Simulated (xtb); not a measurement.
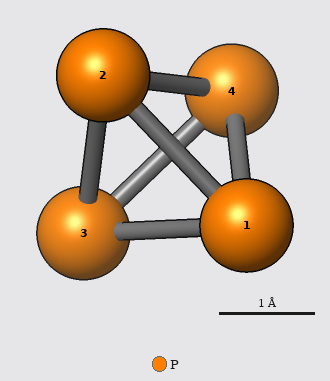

The input geometry (ball-and-stick view, seen at a tilt; atoms are numbered from 1 in the order of the input). Bond lengths as drawn: P–P 2.18 Å.

# P₄: geometry relaxation (part 1 of 2)

- system: P₄ (PPPP tetrahedron)
- method: GFN1-xTB (xtb 6.7.1)

The geometry comes from this level: GFN2-xTB.

### The input (input.xyz)
```
4

P      1.23735000     0.50866000     0.01487000
P     -0.53391000     0.09009000     1.22331000
P      0.05010000    -1.28445000    -0.37118000
P     -0.75355000     0.68570000    -0.86700000
```

Run on 1 thread of Intel Xeon (Sapphire Rapids), 64 GiB of memory available, shared host.

Launch command:
```bash
xtb input.xyz -c 0 --ohess vtight --gfn1 | tee run.log
```

### What the program printed
```
* xtb version 6.7.1
   ID    Z sym.   atoms
    1   15 P      1-4

           -------------------------------------------------
          |                Calculation Setup                |
           -------------------------------------------------

          program call               : xtb input.xyz -c 0 --ohess vtight --gfn1
          coordinate file            : input.xyz
          omp threads                :                     1

########################################################################
[WARNING] Please study the warnings concerning your input carefully
-1- prog_main_parseArguments: The use of '--gfn1' is discouraged, please use '--gfn 1' next time
########################################################################

           -------------------------------------------------
          |                 G F N 1 - x T B                 |
           -------------------------------------------------

      * Hamiltonian:
        H0-scaling (s, p, d)           1.850000    2.250000    2.000000
        zeta-weighting                 0.000000
      * Dispersion:
        s8                             2.400000
        a1                             0.630000
        a2                             5.000000
        s9                             0.000000
      * Repulsion:
        kExp                           1.500000
        rExp                           1.000000
      * Coulomb:
        alpha                          2.000000
        third order                    atomic
        anisotropic                    false
      * Halogen bond correction:
        rad-scale                      1.300000
        damping                        0.440000

          ...................................................
          :                      SETUP                      :
          :.................................................:
          :  # basis functions                  40          :
          :  # atomic orbitals                  36          :
          :  # shells                           12          :
          :  # electrons                        20          :
          :  # halogen bonds                     0          :
          :  max. iterations                   250          :
          :  Hamiltonian                  GFN1-xTB          :
          :  restarted?                      false          :
          :  GBSA solvation                  false          :
          :  PC potential                    false          :
          :  electronic temp.          300.0000000     K    :
          :  accuracy                    1.0000000          :
          :  -> integral cutoff          0.2500000E+02      :
          :  -> integral neglect         0.1000000E-07      :
          :  -> SCF convergence          0.1000000E-05 Eh   :
          :  -> wf. convergence          0.2000000E-04 e    :
          :  Broyden damping             0.4000000          :
          :  net charge                          0          :
          :  unpaired electrons                  0          :
          ...................................................

 iter      E             dE          RMSdq      gap      omega  full diag
   1    -10.5542685 -0.105543E+02  0.224E+00    3.60       0.0  T
   2    -10.5542689 -0.437268E-06  0.135E+00    3.60       1.0  T
   3    -10.5542691 -0.159819E-06  0.575E-03    3.60       8.7  T
   4    -10.5542686  0.489918E-06  0.772E-03    3.60       6.5  T
   5    -10.5542691 -0.488517E-06  0.341E-03    3.60      14.7  T
   6    -10.5542691 -0.688924E-07  0.237E-06    3.60   21064.6  T
   7    -10.5542691  0.332179E-12  0.594E-06    3.60    8417.7  T

   *** convergence criteria satisfied after 7 iterations ***

         #    Occupation            Energy/Eh            Energy/eV
      -------------------------------------------------------------
         1        2.0000           -0.7838503             -21.3297
       ...           ...                  ...                  ...
         4        2.0000           -0.6877928             -18.7158
         5        2.0000           -0.4211938             -11.4613
         6        2.0000           -0.4172247             -11.3533
         7        2.0000           -0.4172133             -11.3530
         8        2.0000           -0.4172017             -11.3526
         9        2.0000           -0.3875895             -10.5468
        10        2.0000           -0.3875745             -10.5464 (HOMO)
        11                         -0.2553017              -6.9471 (LUMO)
        12                         -0.2552900              -6.9468
        13                         -0.2552812              -6.9466
        14                         -0.1494544              -4.0669
        15                         -0.1494151              -4.0658
       ...                                ...                  ...
        36                          1.0600918              28.8466
      -------------------------------------------------------------
                  HL-Gap            0.1322728 Eh            3.5993 eV
             Fermi-level           -0.3214381 Eh           -8.7468 eV

 SCC (total)                   0 d,  0 h,  0 min,  0.006 sec
 SCC setup                      ...        0 min,  0.000 sec (  0.912%)
 Dispersion                     ...        0 min,  0.000 sec (  0.416%)
 classical contributions        ...        0 min,  0.000 sec (  0.174%)
 integral evaluation            ...        0 min,  0.002 sec ( 29.108%)
 iterations                     ...        0 min,  0.002 sec ( 24.334%)
 molecular gradient             ...        0 min,  0.003 sec ( 43.184%)
 printout                       ...        0 min,  0.000 sec (  1.756%)

         :::::::::::::::::::::::::::::::::::::::::::::::::::::
         ::                     SUMMARY                     ::
         :::::::::::::::::::::::::::::::::::::::::::::::::::::
         :: total energy             -10.513181457058 Eh    ::
         :: gradient norm              0.016883932866 Eh/a0 ::
         :: HOMO-LUMO gap              3.599325152360 eV    ::
         ::.................................................::
         :: SCC energy               -10.554269131387 Eh    ::
         :: -> electrostatic           0.000015520401 Eh    ::
         :: repulsion energy           0.043745857008 Eh    ::
         :: dispersion energy         -0.002658182679 Eh    ::
         :: halogen bond corr.         0.000000000000 Eh    ::
         :: add. restraining           0.000000000000 Eh    ::
         :: total charge              -0.000000000000 e     ::
         :::::::::::::::::::::::::::::::::::::::::::::::::::::

      -----------------------------------------------------------
     |                   =====================                   |
     |                        A N C O P T                        |
     |                   =====================                   |
     |               Approximate Normal Coordinate               |
     |                Rational Function Optimizer                |
      -----------------------------------------------------------
      -----------------------------------------------------------
     |                   =====================                   |
     |                        A N C O P T                        |
     |                   =====================                   |
     |               Approximate Normal Coordinate               |
     |                Rational Function Optimizer                |
      -----------------------------------------------------------

          ...................................................
          :                      SETUP                      :
          :.................................................:
          :   optimization level         verytight          :
          :   max. optcycles                   200          :
          :   ANC micro-cycles                  20          :
          :   degrees of freedom                 6          :
          :.................................................:
          :   RF solver                   davidson          :
          :   write xtbopt.log                true          :
          :   linear?                        false          :
          :   energy convergence         0.1000000E-06 Eh   :
          :   grad. convergence          0.2000000E-03 Eh/α :
          :   maxmium RF displ.          1.0000000          :
          :   Hlow (freq-cutoff)         0.1000000E-01      :
          :   Hmax (freq-cutoff)         5.0000000          :
          :   S6 in model hess.         20.0000000          :
          ...................................................

generating ANC from exact Hessian ...
Using Lindh-Hessian (1995)
 Shifting diagonal of input Hessian by    0.0000000000000000
 Lowest  eigenvalues of input Hessian
    0.000000    0.000000    0.000000    0.000000    0.000000    0.000000
    0.088778    0.088806    0.175858    0.175869    0.175919    0.345913
 Highest eigenvalues
    0.088778    0.088806    0.175858    0.175869    0.175919    0.345913

........................................................................
.............................. CYCLE    1 ..............................
........................................................................

 iter      E             dE          RMSdq      gap      omega  full diag
   1    -10.5542691 -0.105543E+02  0.113E-07    3.60       0.0  T
   2    -10.5542691  0.106581E-13  0.234E-07    3.60  100000.0  T
   3    -10.5542691  0.710543E-14  0.588E-08    3.60  100000.0  T
     SCC iter.                  ...        0 min,  0.001 sec
     gradient                   ...        0 min,  0.003 sec
 * total energy  :   -10.5131815 Eh     change       -0.3872458E-12 Eh
   gradient norm :     0.0168839 Eh/α   predicted     0.0000000E+00 (-100.00%)
   displ. norm   :     0.0486960 α      lambda       -0.8221645E-03
   maximum displ.:     0.0486934 α      in ANC's #6, #3, #2, ...

........................................................................
.............................. CYCLE    2 ..............................
........................................................................

 iter      E             dE          RMSdq      gap      omega  full diag
   1    -10.5487692 -0.105488E+02  0.940E-02    3.52       0.0  T
   2    -10.5487692 -0.271649E-07  0.561E-02    3.52       1.0  T
   3    -10.5487692  0.477917E-07  0.273E-03    3.52      18.3  T
   4    -10.5487692 -0.429284E-07  0.171E-03    3.52      29.3  T
   5    -10.5487692 -0.202422E-07  0.149E-04    3.52     336.1  T
   6    -10.5487692 -0.171525E-10  0.665E-07    3.52   75209.4  T
     SCC iter.                  ...        0 min,  0.001 sec
     gradient                   ...        0 min,  0.003 sec
 * total energy  :   -10.5133663 Eh     change       -0.1848207E-03 Eh
   gradient norm :     0.0088783 Eh/α   predicted    -0.4120581E-03 ( 122.95%)
   displ. norm   :     0.0167769 α      lambda       -0.1489460E-03
   maximum displ.:     0.0167763 α      in ANC's #6, #3, #2, ...

........................................................................
.............................. CYCLE    3 ..............................
........................................................................

 iter      E             dE          RMSdq      gap      omega  full diag
   1    -10.5507187 -0.105507E+02  0.320E-02    3.55       0.0  T
   2    -10.5507187 -0.322204E-08  0.191E-02    3.55       2.6  T
   3    -10.5507187  0.202868E-08  0.728E-04    3.55      68.6  T
   4    -10.5507187 -0.296126E-09  0.657E-04    3.55      76.1  T
   5    -10.5507187 -0.347959E-08  0.926E-06    3.55    5400.0  T
   6    -10.5507187 -0.131450E-12  0.565E-08    3.55  100000.0  T
     SCC iter.                  ...        0 min,  0.001 sec
     gradient                   ...        0 min,  0.003 sec
 * total energy  :   -10.5134435 Eh     change       -0.7723666E-04 Eh
   gradient norm :     0.0002819 Eh/α   predicted    -0.7449473E-04 (  -3.55%)
   displ. norm   :     0.0008263 α      lambda       -0.1536059E-06
   maximum displ.:     0.0008251 α      in ANC's #6, #3, #2, ...

........................................................................
.............................. CYCLE    4 ..............................
........................................................................

 iter      E             dE          RMSdq      gap      omega  full diag
   1    -10.5508131 -0.105508E+02  0.159E-03    3.55       0.0  T
   2    -10.5508131 -0.179234E-11  0.947E-04    3.55      52.8  T
   3    -10.5508131  0.473529E-09  0.214E-04    3.55     234.1  T
   4    -10.5508131 -0.484803E-09  0.188E-05    3.55    2666.6  T
   5    -10.5508131 -0.888178E-13  0.313E-08    3.55  100000.0  T
     SCC iter.                  ...        0 min,  0.001 sec
     gradient                   ...        0 min,  0.003 sec
 * total energy  :   -10.5134436 Eh     change       -0.5513480E-07 Eh
   gradient norm :     0.0001484 Eh/α   predicted    -0.7759757E-07 (  40.74%)
   displ. norm   :     0.0002860 α      lambda       -0.2991727E-07
   maximum displ.:     0.0002842 α      in ANC's #6, #3, #2, ...

   *** GEOMETRY OPTIMIZATION CONVERGED AFTER 4 ITERATIONS ***

------------------------------------------------------------------------
 total energy gain   :        -0.0002621 Eh       -0.1645 kcal/mol
 total RMSD          :         0.0155468 a0        0.0082 Å
 total power (kW/mol):        -0.1720441 (step)  -30.3186 (real)
------------------------------------------------------------------------

 ANCopt (total)                0 d,  0 h,  0 min,  0.023 sec
 optimizer setup                ...        0 min,  0.000 sec (  0.250%)
 model hessian                  ...        0 min,  0.000 sec (  0.231%)
 ANC generation                 ...        0 min,  0.000 sec (  0.174%)
 coordinate transformation      ...        0 min,  0.000 sec (  0.090%)
 single point calculation       ...        0 min,  0.022 sec ( 97.467%)
 optimization log               ...        0 min,  0.000 sec (  0.539%)
 hessian update                 ...        0 min,  0.000 sec (  0.049%)
 rational function              ...        0 min,  0.000 sec (  0.634%)

================
 final structure:
================
4
 xtb: 6.7.1
P            1.24494684782717        0.51169483010542        0.01496127307645
P           -0.53720042779326        0.09065522640429        1.23090652590183
P            0.05046686786637       -1.29225701618000       -0.37347813724543
P           -0.75822328790028        0.68990695967029       -0.87238966173285

 Bond Distances (Angstroems)
 ---------------------------
P1-P2=2.1981         P1-P3=2.1982         P1-P4=2.1981         P2-P1=2.1981         P2-P3=2.1981         P2-P4=2.1981
P3-P1=2.1982         P3-P2=2.1981         P3-P4=2.1982         P4-P1=2.1981         P4-P2=2.1981         P4-P3=2.1982
 P  P  Rav=2.1981 sigma=0.0000  Rmin=2.1981  Rmax=2.1982     6

 selected bond angles (degree)
 --------------------
P3-P1-P2= 60.00                P4-P1-P2= 60.00                P4-P1-P3= 60.00                P3-P2-P1= 60.00
P4-P2-P1= 60.00                P4-P2-P3= 60.00                P2-P3-P1= 60.00                P4-P3-P1= 60.00
P4-P3-P2= 60.00                P2-P4-P1= 60.00                P3-P4-P1= 60.00                P3-P4-P2= 60.00

 selected dihedral angles (degree)
```

The xtb run behind this (4 atoms in its input) took 0.2 s on one thread of Intel Xeon Platinum 8488C (Sapphire Rapids). The machine was shared, so the time is rough.
